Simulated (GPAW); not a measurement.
# Where the electrons go in SrPb₃

SrPb₃ in the cubic space group Pm3̄m, with a = 5.071 Å. Plotted is the density by PBE in GPAW (a 450 eV cutoff and 5 × 5 × 5 k-points) minus the superposed densities of free spherical atoms, in a plane that holds the shortest Pb–Pb distance. The geometry is the one relaxed with PBE. Green marks more electrons than in the free atoms, pink fewer; grey discs hide the 0.65 Å about each nucleus in or near the plane.

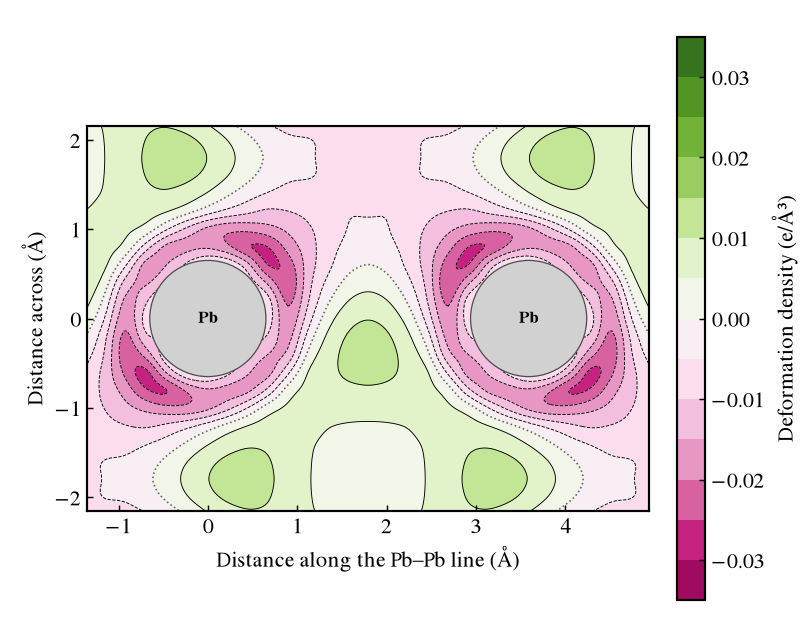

The two atoms are 3.59 Å apart, and the deformation density between them is highest about halfway, at 0.010 e/Å³. There is no strong ridge between the nuclei, as is usual for metals, whose bonding electrons are spread over the whole crystal. Summed over the region nearest to each atom, the charges are Pb −0.03 e and Sr +0.09 e (positive: electrons lost). In the whole cell, more than half an ångström from the nuclei, the deformation density runs from −0.043 to 0.034 e/Å³. Whether SrPb₃ takes this structure at room conditions isn't tested here.

Values given without a source come from calculations.

Cost of the run (GPAW, SCF and density, PBE, SrPb3, 4 atoms, k-mesh 5×5×5, cutoff 450 eV): 19 s of wall time on 4 MPI ranks of Arm Neoverse N1, shared host.
